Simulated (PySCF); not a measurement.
# One shape, several levels: CH5Si (SMILES [CH2][SiH3])

Aim: a comparison of 6 runs (UB3LYP/STO-3G, UM06-2X/STO-3G, UPBE/STO-3G, UPBE0/STO-3G, USVWN5/STO-3G, FCI/STO-3G) of CH5Si. The job is set up through a Python script.

Program for the calculation: PySCF 2.14.0.

2 further runs of the same task are left out: 2 set aside as unsound or not needed.

**1. Starting point**

The species is CH5Si (7 atoms), meant as a doublet with charge 0. SMILES: `[CH2][SiH3]`. Geometry: relaxed at PBE0-D4/def2-TZVP.

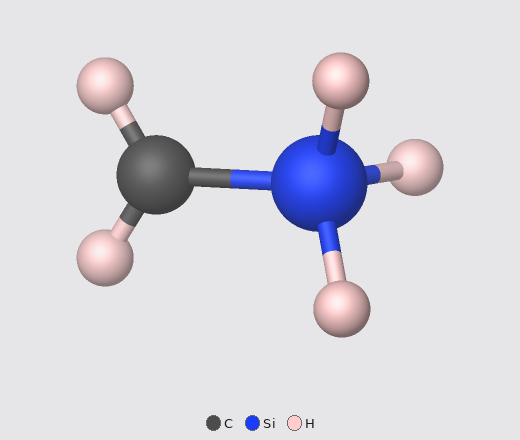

The structure, seen from a chosen angle (carbon dark grey, silicon blue, hydrogen pink).

**2. A single-point energy at UB3LYP/STO-3G (run 1)**

File input.py:

```python
from pyscf import gto, dft

molecule = gto.M(
    atom=[
    ('C', (-0.172600, -1.103000, 0.047400)),
    ('Si', (0.132300, 0.709800, -0.029000)),
    ('H', (-1.139000, -1.522200, 0.308500)),
    ('H', (0.588300, -1.834800, -0.203800)),
    ('H', (-0.191200, 1.256600, -1.379100)),
    ('H', (-0.719700, 1.420100, 0.961800)),
    ('H', (1.563100, 1.005600, 0.248500)),
],
    max_memory=1860,
    verbose=3,
    spin=1,
    basis='sto-3g',
    charge=0,
)

mf = dft.UKS(molecule, xc='b3lyp')
mf.grids.level = 5
mf.conv_tol = 1e-10
mf.kernel()
if not mf.converged:
    mf = mf.newton().run(mf.mo_coeff, mf.mo_occ)

energy = mf.e_tot
print(f'total energy: {energy:.8f} hartree')
```

Run with:

```sh
$ OMP_NUM_THREADS=1 python input.py
```

Log:

```text
WARN: HOMO -0.154885790493287 >= LUMO -0.154885790493288

converged SCF energy = -326.704744450315  <S^2> = 0.75456752  2S+1 = 2.0045623
total energy: -326.70474445 hartree
```

Wall time 5.7 s (1 thread of Arm Neoverse V1, shared host); peak memory 0.21 GiB.

**3. The energy at UM06-2X/STO-3G (run 2)**

File job.py:

```python
from pyscf import gto, dft

mol = gto.Mole()
mol.atom = '''
C     -0.172600    -1.103000     0.047400
Si     0.132300     0.709800    -0.029000
H     -1.139000    -1.522200     0.308500
H      0.588300    -1.834800    -0.203800
H     -0.191200     1.256600    -1.379100
H     -0.719700     1.420100     0.961800
H      1.563100     1.005600     0.248500
'''
mol.basis = 'sto-3g'
mol.max_memory = 1860
mol.verbose = 4
mol.charge = 0
mol.spin = 1
mol.build()

calc0 = dft.UKS(mol, xc='m06-2x')
calc0.grids.level = 5
calc0.conv_tol = 1e-10
calc0.kernel()
if not calc0.converged:
    calc0 = calc0.newton().run(calc0.mo_coeff, calc0.mo_occ)

etot = calc0.e_tot
print(f'total energy: {etot:.8f} hartree')
```

Run with:

```sh
$ OMP_NUM_THREADS=1 python job.py
```

Log:

```text
PySCF version 2.14.0

[... 57 lines left out ...]
WARN: HOMO -0.128049480424537 >= LUMO -0.128049480424538
[... 38 lines left out ...]
converged SCF energy = -326.689946904007  <S^2> = 0.75602956  2S+1 = 2.0060205
total energy: -326.68994690 hartree
```

Wall time 8.1 s (1 thread of Arm Neoverse V1, shared host); peak memory 0.24 GiB.

**4. The energy at UPBE/STO-3G (run 3)**

File calc.py:

```python
# [CH2][SiH3]
from pyscf import gto, dft

molecule = gto.Mole()
molecule.atom = '''
C       -0.172600      -1.103000       0.047400
Si       0.132300       0.709800      -0.029000
H       -1.139000      -1.522200       0.308500
H        0.588300      -1.834800      -0.203800
H       -0.191200       1.256600      -1.379100
H       -0.719700       1.420100       0.961800
H        1.563100       1.005600       0.248500
'''
molecule.spin = 1
molecule.max_memory = 1860
molecule.basis = 'sto-3g'
molecule.verbose = 3
molecule.build()

mf = dft.UKS(molecule, xc='pbe')
mf.conv_tol = 1e-10
mf.grids.level = 5
mf.kernel()
if not mf.converged:
    mf = mf.newton().run(mf.mo_coeff, mf.mo_occ)

e_tot = mf.e_tot
print('E = %.10f Eh' % e_tot)
```

Run with:

```sh
$ OMP_NUM_THREADS=1 python calc.py
```

Log:

```text
converged SCF energy = -326.463602594723  <S^2> = 0.75392792  2S+1 = 2.0039241
E = -326.4636025947 Eh
```

It took 4.8 s on 1 thread of Arm Neoverse V1, shared host; peak memory 0.21 GiB.

Runs 4 to 5 aren't shown in full; the table further down has their settings and results.

**5. The energy at FCI/STO-3G (run 6)**

File input.py:

```python
from pyscf import gto, mcscf

molecule = gto.M(
    atom=[
    ('C', (-0.172600, -1.103000, 0.047400)),
    ('Si', (0.132300, 0.709800, -0.029000)),
    ('H', (-1.139000, -1.522200, 0.308500)),
    ('H', (0.588300, -1.834800, -0.203800)),
    ('H', (-0.191200, 1.256600, -1.379100)),
    ('H', (-0.719700, 1.420100, 0.961800)),
    ('H', (1.563100, 1.005600, 0.248500)),
],
    max_memory=1860,
    basis='sto-3g',
    spin=1,
    verbose=3,
    charge=0,
)

myscf = molecule.ROHF()
myscf.conv_tol = 1e-10
myscf.kernel()
if not myscf.converged:
    myscf = myscf.newton().run(myscf.mo_coeff, myscf.mo_occ)

cas = mcscf.CASCI(myscf, myscf.mo_coeff.shape[-1] - 6, (molecule.nelec[0] - 6, molecule.nelec[1] - 6))  # full CI above the frozen core
cas.fix_spin_(ss=0.75)
cas.kernel()
etot = cas.e_tot
print('E(%s) = %.9f' % ('FCI', etot))
```

Run with:

```sh
$ OMP_NUM_THREADS=1 python input.py
```

Log:

```text
converged SCF energy = -325.857091410571
CASCI E = -325.976180753332  E(CI) = -30.6012745283810  S^2 = 0.7500000
E(FCI) = -325.976180753
```

Run time: 72 s. Hardware: 1 thread of Arm Neoverse V1, shared host; peak memory 0.71 GiB.

**6. Overview of the runs**

```csv
run,level,integration grid,frozen core orbitals,energy (Eh),dipole moment (D) of the reference,HOMO energy (eV),LUMO energy (eV),wall time
1,UB3LYP/STO-3G,5,–,-326.704744,0.14,-4.10,1.52,5.7 s
2,UM06-2X/STO-3G,5,–,-326.689947,0.15,-5.66,3.42,8.1 s
3,UPBE/STO-3G,5,–,-326.463603,0.14,-2.71,0.47,4.8 s
4,UPBE0/STO-3G,5,–,-326.526618,0.14,-4.44,2.12,5.1 s
5,USVWN5/STO-3G,5,–,-325.075602,0.09,-2.36,0.04,3.3 s
6,FCI/STO-3G,–,6,-325.976181,0.12,–,–,72 s
```

**7. Results**

| quantity | value |
| --- | --- |
| run 6: total energy | -325.97618 Eh |
| run 6: dipole moment (Hartree–Fock density) | 0.12 D |
| run 6: correlation energy (6 core orbitals frozen) | -119.1 mEh |

Over runs 1, 2, 3, 4, 5 the dipole moment (its size) runs from 0.09 D (USVWN5/STO-3G) to 0.15 D (UM06-2X/STO-3G). Totals of different functionals can't be ranked against each other. In runs 1, 2, 3, 4, 5, 6 the basis is minimal, so the values are rough. All runs together took 99 s, the longest 72 s.
